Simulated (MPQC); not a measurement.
# MP2/aug-cc-pVDZ run of P2H4 (diphosphine)

Aim: the energy change on altering one bond length of P2H4 (diphosphine) at MP2/aug-cc-pVDZ, from 2 runs. 

Program for the calculation: MPQC 2.3.1.

10 further runs of the same task are left out: 10 set aside as unsound or not needed.

## 1. The system as given

P2H4: 6 atoms, total charge 0, spin state singlet. SMILES: `PP`. The coordinates come from a PBE0-D4/def2-TZVP relaxation. This is one conformer, not always the lowest.

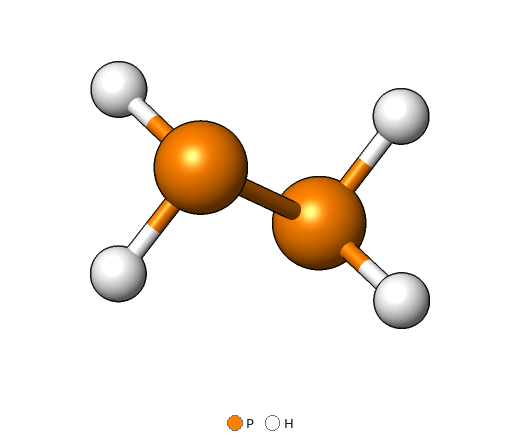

Viewed from a chosen angle; phosphorus orange, hydrogen white.

## 2. The energy at MP2/aug-cc-pVDZ

Input file mol.in:

```
% emacs should use -*- KeyVal -*- mode
molecule<Molecule>: (
    symmetry = c1
    unit = angstrom
    { atoms geometry } = {
        P  [ 0.365100    -1.048800    -0.082300 ]
        P  [ -0.365200     1.049100     0.078100 ]
        H  [ -0.497000    -1.521600     0.945000 ]
        H  [ -0.572100    -1.392900    -1.094900 ]
        H  [ 0.502800     1.524600    -0.942900 ]
        H  [ 0.566400     1.389600     1.097000 ]
    }
)
basis<GaussianBasisSet>: (
    name = "aug-cc-pVDZ"
    molecule = $:molecule
    basisdir = "."
    puream = yes
)
mpqc: (
    checkpoint = no
    savestate = no
    restart = no
    do_energy = yes
    do_gradient = no
    optimize = no
    mole<MBPT2>: (
        molecule = $:molecule
        basis = $:basis
        memory = 1000000000
        method = mp
        nfzc = 10
        reference<CLHF>: (
            molecule = $:molecule
            basis = $:basis
            total_charge = 0
            memory = 1000000000
            print_evals = yes
            maxiter = 120
            value_accuracy = 1e-08
            guess_wavefunction<CLHF>: (
                molecule = $:molecule
                total_charge = 0
                memory = 1000000000
                value_accuracy = 1e-3
                basis<GaussianBasisSet>: (
                    name = "3-21G"
                    molecule = $:molecule
                )
            )
        )
    )
)
```

The basis set aug-cc-pVDZ is read from a file made from the Basis Set Exchange's data (not shown).

The run is started by

```
$ mpqc mol.in > mol.out
```

Output:

```text
MPQC: Massively Parallel Quantum Chemistry
[...]
      CLSCF::init: total charge = 0
[...]
      nbasis = 34
[...]
      iter     1 energy = -679.5737412623 delta = 2.83063e-01
[...]
  LUMO is    18   A =   0.035503
  total scf energy = -683.7966040587
[...]
  MP2 correlation energy [au]:         -0.265774035785
  MP2 energy [au]:                   -684.062378094475
Value of the MolecularEnergy: -684.0623780945
[...]
        symmetry = c1
[...]
```

Run time: 27 s. Hardware: 1 thread of Arm Neoverse V2, shared host; peak memory 0.53 GiB.

## 3. The distorted shape at the same level

Input file run.in:

```
% emacs should use -*- KeyVal -*- mode
molecule<Molecule>: (
  symmetry = c1
  unit = angstrom
  { atoms geometry } = {
    P  [ 0.505674 -0.997187 0.069583 ]
    P  [ -0.224626 1.100713 0.229983 ]
    H  [ -0.356426 -1.469987 1.096883 ]
    H  [ -0.572100 -1.392900 -1.094900 ]
    H  [ 0.643374 1.576213 -0.791017 ]
    H  [ 0.706974 1.441213 1.248883 ]
  }
)
basis<GaussianBasisSet>: (
  name = "aug-cc-pVDZ"
  molecule = $:molecule
  basisdir = "."
  puream = yes
)
mpqc: (
  checkpoint = no
  savestate = no
  restart = no
  do_energy = yes
  do_gradient = no
  optimize = no
  mole<MBPT2>: (
    molecule = $:molecule
    basis = $:basis
    memory = 1000000000
    method = mp
    nfzc = 10
    reference<CLHF>: (
      molecule = $:molecule
      basis = $:basis
      total_charge = 0
      memory = 1000000000
      print_evals = yes
      maxiter = 120
      value_accuracy = 1e-08
      guess_wavefunction<CLHF>: (
        molecule = $:molecule
        total_charge = 0
        memory = 1000000000
        value_accuracy = 1e-3
        basis<GaussianBasisSet>: (
          name = "MINI (Huzinaga)"
          molecule = $:molecule
        )
      )
    )
  )
)
```

The basis set aug-cc-pVDZ is read from a file made from the Basis Set Exchange's data (not shown).

The run is started by

```
$ mpqc -o run.out run.in
```

Output:

```text
MPQC: Massively Parallel Quantum Chemistry
[...]
      CLSCF::init: total charge = 0
[...]
      nbasis = 22
[...]
      iter     1 energy = -679.9327632779 delta = 4.92819e-01
[...]
  LUMO is    18   A =   0.034535
  total scf energy = -683.7827281484
[...]
  MP2 correlation energy [au]:         -0.267495975644
  MP2 energy [au]:                   -684.050224124002
Value of the MolecularEnergy: -684.0502241240
[...]
        symmetry = c1
[...]
```

Run time: 31 s. Hardware: 1 thread of Arm Neoverse V2, shared host; peak memory 0.52 GiB.

## 4. What came out

Level: MP2/aug-cc-pVDZ, 10 core orbitals frozen.

| quantity | value |
| --- | --- |
| first shape: total energy | -684.06238 Eh |
| first shape: HOMO energy (Hartree–Fock orbitals) | -9.28 eV |
| first shape: LUMO energy (Hartree–Fock orbitals) | 0.97 eV |
| first shape: HOMO–LUMO gap (Hartree–Fock orbitals) | 10.25 eV |
| first shape: correlation energy (10 core orbitals frozen) | -265.8 mEh |
| distorted shape: total energy | -684.05022 Eh |
| distorted shape: HOMO energy (Hartree–Fock orbitals) | -9.32 eV |
| distorted shape: LUMO energy (Hartree–Fock orbitals) | 0.94 eV |
| distorted shape: HOMO–LUMO gap (Hartree–Fock orbitals) | 10.26 eV |
| distorted shape: correlation energy (10 core orbitals frozen) | -267.5 mEh |
| energy change with the P1–H4 bond stretched from 1.422 to 1.635 Å | 0.331 eV |

With the P1–H4 bond stretched from 1.422 to 1.635 Å the energy rises by 0.33 eV (7.6 kcal/mol). The first shape isn't relaxed at this level, so the change isn't measured from a minimum.
